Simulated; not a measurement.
**Ba³⁺ in [Kr] 4d9.5 5s2 5p5 4f0.5: an all-electron calculation**

Wanted: eigenvalues, radial structure and energy terms of the barium ion Ba3+.

Method: scalar-relativistic Kohn-Sham, r2SCAN, spin-polarised, spherical densities, finite nucleus; open shells are filled with parallel spins first. Code: a radial shooting solver on a logarithmic mesh, Libxc functionals.

## (1) Starting point

```
element            : barium (Z = 56)
charge             : +3
electrons          : 53
configuration      : [Kr] 4d9.5 5s2 5p5 4f0.5
nuclear rms radius : 4.8378 fm
```

In the logs a row gives level, spin channel, occupation and eigenvalue; Etot, Ekin, Encl (electron-nucleus), Eh (Hartree) and Exc are energies, all in hartree; err is the last residual, it the number of iterations.

## (2) Self-consistent calculation

Input:

```text
Z 56
configuration [Kr] 4d9.5 5s2 5p5 4f0.5
relativity scalar-relativistic
functional r2scan,r2scan
spin polarised
nucleus finite rms 4.8378 fm
c 137.035999084
```

Run with:

```
$ python run_ks.py task.json out
```

This one command runs every case of the session in turn.

What it wrote:

```text
1s      1   1.0000       -1372.60768153
2s      1   1.0000        -218.56274092
2p      1   3.0000        -195.98820533
3s      1   1.0000         -47.22820012
3p      1   3.0000         -39.94786594
3d      1   5.0000         -29.39056063
4s      1   1.0000         -10.19879835
4p      1   3.0000          -7.83189131
4d      1   5.0000          -4.38162246
5s      1   1.0000          -2.20318361
5p      1   3.0000          -1.60451723
4f      1   0.5000          -0.86156802
1s      2   1.0000       -1372.60416921
2s      2   1.0000        -218.55078614
2p      2   3.0000        -195.97732689
3s      2   1.0000         -47.21992032
3p      2   3.0000         -39.93760733
3d      2   5.0000         -29.37637809
4s      2   1.0000         -10.14909286
4p      2   3.0000          -7.78207026
4d      2   4.5000          -4.33052622
5s      2   1.0000          -2.14462692
5p      2   2.0000          -1.55133155
4f      2   0.0000          -0.80864293
Etot -8132.634171787163
Ekin 8585.399459523655
Encl -19623.47352183816
Eh 3102.5577233708927
Exc -197.11783284354922
err 4.434713555008766e-06
it 10
```

Run time: 0.21 s. Hardware: 1 thread of Intel Xeon Platinum 8375C at 2.90GHz, shared host; peak memory 0.24 GiB.

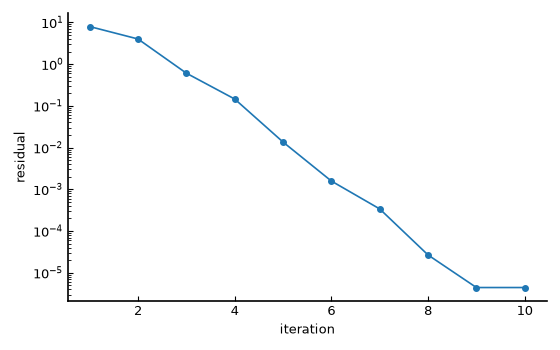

Residual of the self-consistent cycle.

## (3) Orbitals and density

Sizes of the orbitals, from the radial functions (bohr):

```
  level  occupation  energy (eV)      <r>  outermost maximum (interpolated)  90 % within  nodes
  1s up           1       -37351  0.02558                            0.0164       0.0461      0
1s down           1       -37350  0.02558                            0.0164       0.0461      0
  2s up           1      -5947.4   0.1097                            0.0928        0.170      1
2s down           1      -5947.1   0.1097                            0.0928        0.170      1
  2p up           3      -5333.1  0.09620                            0.0746        0.157      0
2p down           3      -5332.8  0.09620                            0.0746        0.157      0
  3s up           1      -1285.1   0.2913                             0.266        0.428      2
3s down           1      -1284.9   0.2913                             0.266        0.427      2
  3p up           3      -1087.0   0.2895                             0.260        0.434      1
3p down           3      -1086.8   0.2895                             0.260        0.434      1
  3d up           5      -799.76   0.2665                             0.215        0.417      0
3d down           5      -799.37   0.2664                             0.215        0.417      0
  4s up           1      -277.52   0.6733                             0.625        0.966      3
4s down           1      -276.17   0.6733                             0.625        0.967      3
  4p up           3      -213.12   0.7140                             0.653         1.04      2
4p down           3      -211.76   0.7140                             0.653         1.04      2
  4d up           5      -119.23   0.7964                             0.693         1.20      1
4d down         4.5      -117.84   0.7959                             0.693         1.20      1
  5s up           1      -59.952    1.602                              1.46         2.29      4
5s down           1      -58.358    1.610                              1.46         2.30      4
  5p up           3      -43.661    1.815                              1.63         2.61      3
5p down           2      -42.214    1.828                              1.64         2.64      3
  4f up         0.5      -23.444    1.236                             0.795         2.13      0
4f down           0      -22.004    1.241                             0.794         2.15      0
```

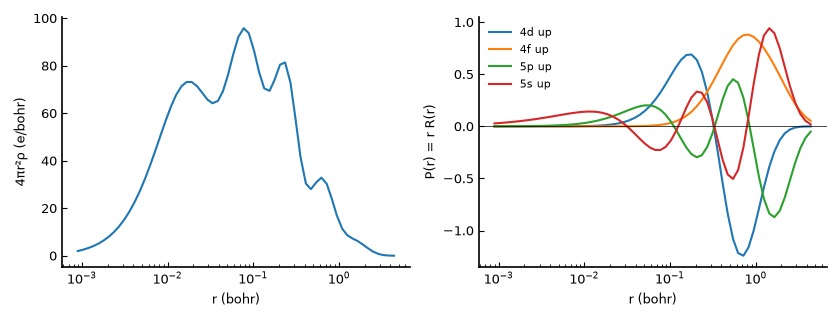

Left: shells in the radial density. Right: radial functions of the outer levels.

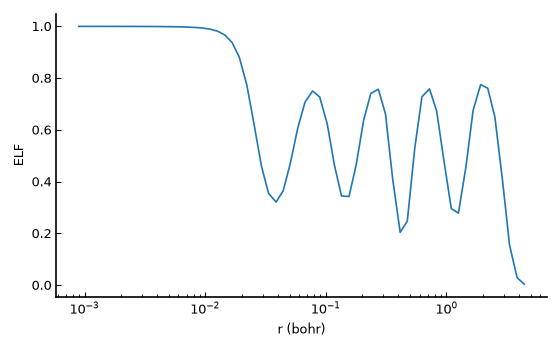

Electron localisation function against radius.

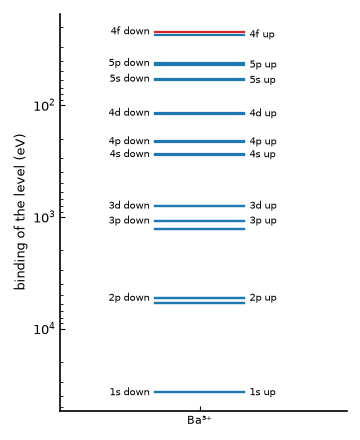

Level scheme on a logarithmic scale; filled levels blue, empty ones red.

Radial Coulomb (F) and exchange (G) integrals, eV:

```
integral  shells   value
      F0  4f, 4f  20.472
      F2  4f, 4f   9.388
      F4  4f, 4f   5.820
      F6  4f, 4f   4.167
      F0  4f, 5p  15.360
      F2  4f, 5p   6.164
      G2  4f, 5p   3.956
      G4  4f, 5p   2.938
      F0  4f, 5s  16.786
      G3  4f, 5s   4.138
```

X-ray form factor f at sin θ/λ (1/Å): 0.05: 52.30, 0.15: 47.62, 0.25: 41.42, 0.4: 33.77, 0.6: 26.63, 1: 18.21, 1.5: 13.13.

## (4) Results

```
                        quantity                     value
                    total energy        -8132.6342 hartree
exchange-correlation share of it                    2.42 %
                            −T/E                    1.0557
          highest occupied level         4f up, -23.444 eV
    most extended occupied level  5p down, <r> = 1.83 bohr
 radius at density 0.001 e/bohr³                 3.55 bohr
    maxima of the radial density                         4
```

What this shows: The radial density shows 4 maxima for 5 occupied principal shells; where shells overlap, one shows as a shoulder or not at all. Relativity lifts −T/E to 1.056. This is not the tabulated ground configuration, so its levels and sizes aren't those of the ground state, and no measured value stands beside it.
